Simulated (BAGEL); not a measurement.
**A workflow on AlClH2O (SMILES [OH][AlH][Cl])**

Aim: the energy (HF/3-21G), then energy and gradient (CASPT2(2,2)/3-21G) of AlClH2O. 

The results are computed with BAGEL 1.2.2.

## 1. The structure to begin with

The species is AlClH2O (5 atoms), typed as a singlet with charge 0. As SMILES, `[OH][AlH][Cl]`. Geometry: relaxed at PBE0-D4/def2-TZVP.

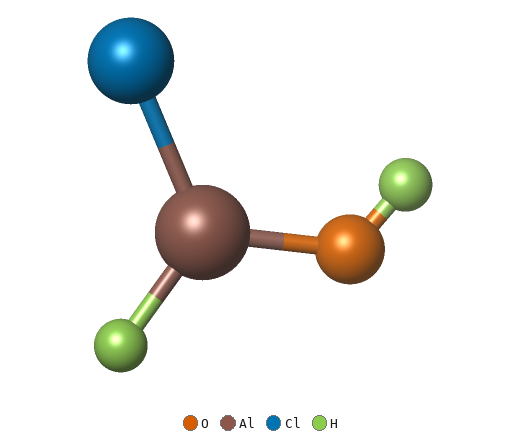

The structure, seen from a chosen angle (oxygen orange, aluminium brown, chlorine blue, hydrogen green).

## 2. A single-point energy at HF/3-21G (density fitting with svp-jkfit) (run 1)

input.json reads:

```json
{ "bagel": [

{
  "title": "molecule",
  "basis": "3-21g",
  "df_basis": "svp-jkfit",
  "angstrom": false,
  "geometry": [
    { "atom": "O", "xyz": [ -2.09778497,  0.70089942, -0.97207512 ] },
    { "atom": "Al", "xyz": [  0.81447196,  0.34941036,  0.25983734 ] },
    { "atom": "Cl", "xyz": [  2.10685566, -3.26053346,  1.25251048 ] },
    { "atom": "H", "xyz": [ -3.24938407, -0.65970339, -1.26517164 ] },
    { "atom": "H", "xyz": [  2.51994979,  2.73065425,  0.64666428 ] }
  ]
},
{ "title": "hf" },
{ "title": "print", "file": "orbitals.molden", "orbitals": true }

]}
```

Started as:

```bash
$ BAGEL_NUM_THREADS=1 BAGEL input.json > input.out
```

Log:

```text
* using 1 threads per process

  ===============================================================
  ===============================================================

  *** Geometry ***

  { "atom" : "O", "xyz" : [     -2.097785,      0.700899,     -0.972075 ] },
  { "atom" : "Al", "xyz" : [      0.814472,      0.349410,      0.259837 ] },
  { "atom" : "Cl", "xyz" : [      2.106856,     -3.260533,      1.252510 ] },
  { "atom" : "H", "xyz" : [     -3.249384,     -0.659703,     -1.265172 ] },
  { "atom" : "H", "xyz" : [      2.519950,      2.730654,      0.646664 ] },

  Number of auxiliary basis functions:      369

  Since a DF basis is specified, we compute 2- and 3-index integrals:
    o Being stored without compression. Storage requirement is 0.004 GB

  Number of basis functions:       39
  Number of electrons      :       40

    * METHOD: MOLECULE                             0.08

  *** RHF ***

  === Nuclear Repulsion ===
   129.3015907106

      * DIIS with orbital gradients will be used.

  === RHF iteration (3-21g) ===
      0       -773.47729644          0.03379703           0.02
      1       -773.56830621          0.02170966           0.02
      2       -773.61432909          0.00150325           0.02
      3       -773.61484839          0.00035819           0.02
      4       -773.61489449          0.00006482           0.02
      5       -773.61489603          0.00001343           0.02
      6       -773.61489609          0.00000327           0.02
      7       -773.61489610          0.00000070           0.02
      8       -773.61489610          0.00000030           0.02
      9       -773.61489610          0.00000007           0.02
     10       -773.61489610          0.00000002           0.02
     11       -773.61489610          0.00000001           0.02
    * SCF iteration converged.

    * Permanent dipole moment:
           (    0.455970,    -0.235006,     0.215709) a.u.

    * METHOD: HF                                   0.27

    * METHOD: PRINT                                0.00

  ===============================================================
```

Wall time 0.62 s (1 thread of Intel Xeon Platinum 8488C (Sapphire Rapids), shared host); peak memory 0.079 GiB.

## 3. Energy and forces at CASPT2(2,2)/3-21G (density fitting with svp-jkfit, 2 states averaged, root 2) (run 2)

caspt2.json reads:

```json
{ "bagel": [

{
  "title": "molecule",
  "basis": "3-21g",
  "df_basis": "svp-jkfit",
  "angstrom": false,
  "geometry": [
    { "atom": "O", "xyz": [    -2.09778497,     0.70089942,    -0.97207512 ] },
    { "atom": "Al", "xyz": [     0.81447196,     0.34941036,     0.25983734 ] },
    { "atom": "Cl", "xyz": [     2.10685566,    -3.26053346,     1.25251048 ] },
    { "atom": "H", "xyz": [    -3.24938407,    -0.65970339,    -1.26517164 ] },
    { "atom": "H", "xyz": [     2.51994979,     2.73065425,     0.64666428 ] }
  ]
},

{
  "title": "hf"
},

{
  "title": "force",
  "target": 1,
  "method": [
    {
      "title": "caspt2",
      "smith": {
        "method": "caspt2",
        "ms": true,
        "xms": true,
        "sssr": true,
        "shift": 0.2,
        "ncore": 11
      },
      "nstate": 2,
      "nact": 2,
      "nclosed": 19,
      "active": [13, 22],
      "maxiter": 200,
      "natocc": true
    }
  ]
}

]}
```

Started as:

```bash
$ BAGEL_NUM_THREADS=1 BAGEL caspt2.json > caspt2.out
```

Log:

```text
* using 1 threads per process

  ===============================================================
  ===============================================================

  *** Geometry ***

  { "atom" : "O", "xyz" : [     -2.097785,      0.700899,     -0.972075 ] },
  { "atom" : "Al", "xyz" : [      0.814472,      0.349410,      0.259837 ] },
  { "atom" : "Cl", "xyz" : [      2.106856,     -3.260533,      1.252510 ] },
  { "atom" : "H", "xyz" : [     -3.249384,     -0.659703,     -1.265172 ] },
  { "atom" : "H", "xyz" : [      2.519950,      2.730654,      0.646664 ] },

  Number of auxiliary basis functions:      369

  Since a DF basis is specified, we compute 2- and 3-index integrals:
    o Being stored without compression. Storage requirement is 0.004 GB

  Number of basis functions:       39
  Number of electrons      :       40

    * METHOD: MOLECULE                             0.08

  *** RHF ***

  === Nuclear Repulsion ===
   129.3015907106

      * DIIS with orbital gradients will be used.

[... 6 lines left out ...]
    * SCF iteration converged.
[... 1 line left out ...]
    * Permanent dipole moment:
[... 28 lines left out ...]
    * Second-order optimization converged. *
[... 12 lines left out ...]
     * ci vector, state   0, <S^2> = 0.0000
[... 4 lines left out ...]
     * ci vector, state   1, <S^2> = 0.0000
[... 14 lines left out ...]
  ++ State-averaged Fock matrix over basis states ++

[... 164 further lines ...]
       43    -0.21856046     0.00071529      0.01
       44    -0.21858896     0.00071526      0.01
       45    -0.21858165     0.00071482      0.01
       46    -0.21863733     0.00071474      0.01
       47    -0.21852783     0.00071419      0.01
       48    -0.21853494     0.00071418      0.01
       49    -0.21856370     0.00071374      0.01

      -------------------
      *** Convergence not reached ***

    * CASPT2 energy:  -772.680988920643
    * Permanent dipole moment: CASPT2 unrelaxed
           (   -0.508889,     1.574529,    -0.412943) a.u.

  === CASSCF Z-vector iteration ===

         0      0.0010984421     0.0020500377      0.04
         1      0.0003714350     0.0025578994      0.03
         2      0.0002359415     0.0013896693      0.03
[... 14 lines of this table left out ...]
        17      0.0000000056     0.0000000013      0.04
    * Permanent dipole moment: CASPT2 relaxed
           (   -0.369697,     1.193637,    -0.306309) a.u.

  * Nuclear energy gradient

    o Atom   0
        x          0.0048049270
        y         -0.0066793834
        z          0.0027853499
    o Atom   1
        x          0.0634935467
        y         -0.1431378076
        z          0.0444361698
    o Atom   2
        x         -0.0666049445
        y          0.1661394452
        z         -0.0486138872
    o Atom   3
        x          0.0082728756
        y         -0.0006443891
        z          0.0034566450
    o Atom   4
        x         -0.0099664048
        y         -0.0156778652
        z         -0.0020642776

    * METHOD: FORCE                                2.31

  ===============================================================
```

It took 2.9 s on 1 thread of Intel Xeon Platinum 8488C (Sapphire Rapids), shared host; peak memory 0.14 GiB.

The run stopped without converging.

## 4. Results

| quantity | value |
| --- | --- |
| run 1, HF/3-21G: total energy | -773.61490 Eh |
| run 1, HF/3-21G: dipole moment | 1.41 D |
| run 1, HF/3-21G: HOMO energy | -12.43 eV |
| run 1, HF/3-21G: LUMO energy | 1.88 eV |
| run 1, HF/3-21G: HOMO–LUMO gap | 14.31 eV |
| run 2, CASPT2(2,2)/3-21G | no result (not converged) |

**Reading.** 1 of the 2 runs gave no usable result.
